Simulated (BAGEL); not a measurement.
**CH3ClZn (SMILES [CH3][Zn][Cl]): B3LYP/cc-pVDZ (density fitting with qzvpp-jkfit)**

Aim: the energy change on altering one bond length of CH3ClZn at B3LYP/cc-pVDZ (density fitting with qzvpp-jkfit), from 2 runs. 

The results are computed with BAGEL 1.2.2.

2 further runs of the same task are left out: 1 that didn't finish, 1 set aside as unsound or not needed.

### 1 The molecule

The species is CH3ClZn (6 atoms), meant as a singlet with charge 0. SMILES: `[CH3][Zn][Cl]`. The coordinates come from a PBE0-D4/def2-TZVP relaxation.

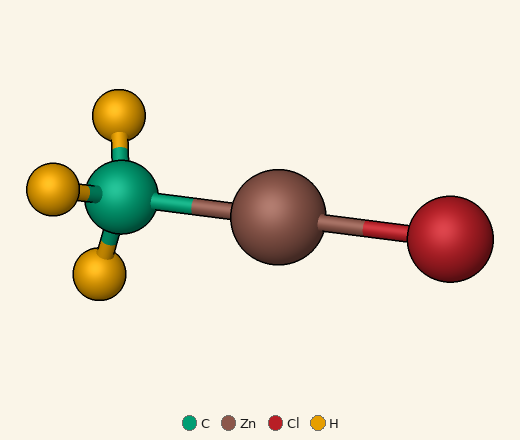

Viewed from a chosen angle; carbon teal, zinc brown, chlorine red, hydrogen amber.

### 2 The energy at B3LYP/cc-pVDZ (density fitting with qzvpp-jkfit)

Input file input.json:

```json
{ "bagel" : [

{
  "title" : "molecule",
  "basis" : "cc-pvdz.json",
  "df_basis" : "qzvpp-jkfit",
  "angstrom" : true,
  "geometry" : [
    { "atom" : "C", "xyz" : [   -0.475100,    0.477300,   -0.425100 ] },
    { "atom" : "Zn", "xyz" : [    0.680100,   -0.692100,    0.575800 ] },
    { "atom" : "Cl", "xyz" : [    1.945900,   -1.973100,    1.671100 ] },
    { "atom" : "H", "xyz" : [   -1.363700,   -0.061200,   -0.758700 ] },
    { "atom" : "H", "xyz" : [    0.045700,    0.865500,   -1.302100 ] },
    { "atom" : "H", "xyz" : [   -0.790600,    1.319600,    0.192800 ] }
  ]
},
{
  "title" : "ks",
  "xc_func" : "b3lyp"
},
{
  "title" : "print",
  "file" : "orbitals.molden",
  "orbitals" : true
}

]}
```

The basis set cc-pVDZ is read from a file made from the Basis Set Exchange's data (not shown).

Command:

```
$ BAGEL_NUM_THREADS=1 BAGEL input.json > input.out
```

Output:

```text
* using 1 threads per process

  ===============================================================
  ===============================================================

  *** Geometry ***

  { "atom" : "C", "xyz" : [     -0.897809,      0.901966,     -0.803323 ] },
  { "atom" : "Zn", "xyz" : [      1.285203,     -1.307879,      1.088104 ] },
  { "atom" : "Cl", "xyz" : [      3.677218,     -3.728619,      3.157921 ] },
  { "atom" : "H", "xyz" : [     -2.577020,     -0.115651,     -1.433735 ] },
  { "atom" : "H", "xyz" : [      0.086360,      1.635558,     -2.460612 ] },
  { "atom" : "H", "xyz" : [     -1.494017,      2.493683,      0.364339 ] },

  Number of auxiliary basis functions:      521

  Since a DF basis is specified, we compute 2- and 3-index integrals:
    o Being stored without compression. Storage requirement is 0.034 GB

  Number of basis functions:       90
  Number of electrons      :       56

    * METHOD: MOLECULE                             0.35

  *** Kohn-Sham DFT ***

    * Removing 9362 points whose weight is below 1.00e-10
    * Grid points: 80074

  === Nuclear Repulsion ===
   225.3915372413

       - DIIS with orbital gradients will be used.

  === KS iteration (b3lyp / cc-pvdz.json) ===
      0      -2056.19571467          0.16311013           0.37
      1      -2060.00297521          0.20289886           0.34
      2      -1777.38797746          0.14010745           0.35
      3      -2049.42200658          0.13357730           0.35
      4      -2186.79851479          0.17979946           0.35
      5      -2220.11595867          0.16768807           0.36
      6      -2203.65004100          0.18625417           0.36
      7      -2219.08575544          0.18048181           0.36
      8      -1881.04360116          0.33390079           0.35
      9      -2245.57965440          0.18309227           0.36
     10      -2231.77911716          0.29565120           0.36
     11      -2234.63943072          0.19248648           0.36
     12      -2277.96916007          0.06472228           0.35
     13      -2227.32007869          0.16263513           0.35
     14      -2267.97072564          0.08176830           0.35
     15      -2273.21451827          0.12808447           0.36
     16      -2279.40895162          0.03090705           0.36
     17      -2279.58213052          0.01565530           0.36
     18      -2279.62580698          0.00691882           0.36
     19      -2279.67438578          0.00165986           0.36
     20      -2279.67662645          0.00034467           0.36
     21      -2279.67671615          0.00006715           0.36
     22      -2279.67671720          0.00006132           0.36
     23      -2279.67671923          0.00000513           0.36
     24      -2279.67671924          0.00000284           0.35
     25      -2279.67671925          0.00000027           0.36
     26      -2279.67671925          0.00000007           0.35
     27      -2279.67671925          0.00000002           0.35
     28      -2279.67671925          0.00000001           0.35
    * SCF iteration converged.

    * Permanent dipole moment:
           (    0.594715,    -0.601840,     0.514481) a.u.

    * METHOD: KS                                  10.81

    * METHOD: PRINT                                0.02

  ===============================================================
```

Run time: 11 s. Hardware: 1 thread of Arm Neoverse V1, shared host; peak memory 0.38 GiB.

### 3 The distorted shape at the same level

Input file job.json:

```json
{ "bagel": [

{
  "title": "molecule",
  "basis": "cc-pvdz.json",
  "df_basis": "qzvpp-jkfit",
  "angstrom": true,
  "geometry": [
    { "atom": "C", "xyz": [   -1.994061,    2.014502,   -1.739461 ] },
    { "atom": "Zn", "xyz": [   -0.838861,    0.845102,   -0.738561 ] },
    { "atom": "Cl", "xyz": [    1.945900,   -1.973100,    1.671100 ] },
    { "atom": "H", "xyz": [   -2.882661,    1.476002,   -2.073061 ] },
    { "atom": "H", "xyz": [   -1.473261,    2.402702,   -2.616461 ] },
    { "atom": "H", "xyz": [   -2.309561,    2.856802,   -1.121561 ] }
  ]
},
{ "title": "ks", "xc_func": "b3lyp" },
{ "title": "print", "file": "orbitals.molden", "orbitals": true }

]}
```

The basis set cc-pVDZ is read from a file made from the Basis Set Exchange's data (not shown).

Command:

```
$ BAGEL_NUM_THREADS=1 BAGEL job.json > job.out
```

Output:

```text
* using 1 threads per process

  ===============================================================
  ===============================================================

  *** Geometry ***

  { "atom" : "C", "xyz" : [     -3.768229,      3.806857,     -3.287105 ] },
  { "atom" : "Zn", "xyz" : [     -1.585218,      1.597011,     -1.395678 ] },
  { "atom" : "Cl", "xyz" : [      3.677218,     -3.728619,      3.157921 ] },
  { "atom" : "H", "xyz" : [     -5.447440,      2.789240,     -3.917518 ] },
  { "atom" : "H", "xyz" : [     -2.784060,      4.540449,     -4.944395 ] },
  { "atom" : "H", "xyz" : [     -4.364438,      5.398573,     -2.119443 ] },

  Number of auxiliary basis functions:      521

  Since a DF basis is specified, we compute 2- and 3-index integrals:
    o Being stored without compression. Storage requirement is 0.034 GB

  Number of basis functions:       90
  Number of electrons      :       56

    * METHOD: MOLECULE                             0.35

  *** Kohn-Sham DFT ***

    * Removing 8305 points whose weight is below 1.00e-10
    * Grid points: 81131

  === Nuclear Repulsion ===
   148.2803505632

       - DIIS with orbital gradients will be used.

  === KS iteration (b3lyp / cc-pvdz.json) ===
      0      -2045.96286206          0.15885848           0.37
      1      -2000.99504633          0.18253673           0.35
      2      -1797.60626226          0.17953398           0.36
      3      -2219.04029440          0.16407484           0.35
      4      -2268.45018538          0.15427698           0.35
      5      -2277.26935549          0.06934391           0.35
      6      -2267.88260798          0.09119447           0.35
      7      -2175.28037893          0.21162265           0.35
      8      -2267.47774869          0.08683579           0.35
      9      -2270.75454130          0.04032445           0.36
     10      -2174.85812964          0.15034646           0.38
     11      -2127.87905647          0.09142365           0.35
     12      -2277.62366618          0.06446832           0.35
     13      -2258.39188238          0.09859924           0.35
     14      -2257.44547246          0.10239202           0.35
     15      -2245.30308139          0.14905221           0.35
     16      -2243.90983866          0.15678971           0.35
     17      -2270.79218739          0.05484898           0.36
     18      -2126.24792633          0.09161708           0.36
     19      -2276.29480747          0.08659864           0.36
     20      -2255.46302917          0.11351511           0.35
     21      -2256.08181600          0.11125006           0.36
     22      -2255.88487874          0.11072941           0.36
     23      -2106.23653765          0.19751349           0.35
     24      -2188.37740031          0.18797171           0.35
     25      -2220.96682433          0.03764289           0.36
     26      -2115.58155565          0.19003950           0.36
[... 54 lines of this table left out ...]
     81      -2279.51730994          0.00200092           0.35
     82      -2279.52225841          0.00010180           0.35
     83      -2279.52217526          0.00026152           0.35
     84      -2279.52224069          0.00012927           0.35
     85      -2279.52226100          0.00003697           0.36
     86      -2279.52226225          0.00001548           0.36
     87      -2279.52226257          0.00000043           0.36
     88      -2279.52226257          0.00000022           0.36
     89      -2279.52226257          0.00000006           0.36
     90      -2279.52226257          0.00000002           0.36
     91      -2279.52226257          0.00000002           0.36
     92      -2279.52226257          0.00000002           0.36
     93      -2279.52226257          0.00000000           0.36
    * SCF iteration converged.

    * Permanent dipole moment:
           (    2.647538,    -2.679418,     2.291201) a.u.

    * METHOD: KS                                  33.70

    * METHOD: PRINT                                0.02

  ===============================================================
```

Wall time 34 s (1 thread of Arm Neoverse V1, shared host); peak memory 0.39 GiB.

### 4 Results

Level: B3LYP/cc-pVDZ (density fitting with qzvpp-jkfit).

| quantity | value |
| --- | --- |
| first shape: total energy | -2279.67672 Eh |
| first shape: dipole moment | 2.52 D |
| first shape: HOMO energy | -8.29 eV |
| first shape: LUMO energy | -0.78 eV |
| first shape: HOMO–LUMO gap | 7.50 eV |
| distorted shape: total energy | -2279.52226 Eh |
| distorted shape: dipole moment | 11.21 D |
| distorted shape: HOMO energy | -5.86 eV |
| distorted shape: LUMO energy | -4.85 eV |
| distorted shape: HOMO–LUMO gap | 1.01 eV |
| energy change with the Zn2–Cl3 bond stretched from 2.108 to 4.637 Å | 4.203 eV |

**Reading.** One bond (distorted shape) is far stretched, which a spin-restricted single reference describes badly; a broken-symmetry solution may lie lower. With the Zn2–Cl3 bond stretched from 2.108 to 4.637 Å the energy rises by 4.20 eV (97 kcal/mol). The first shape isn't relaxed at this level, so the change isn't measured from a minimum. A restricted reference can't describe the breaking bond well at this length.
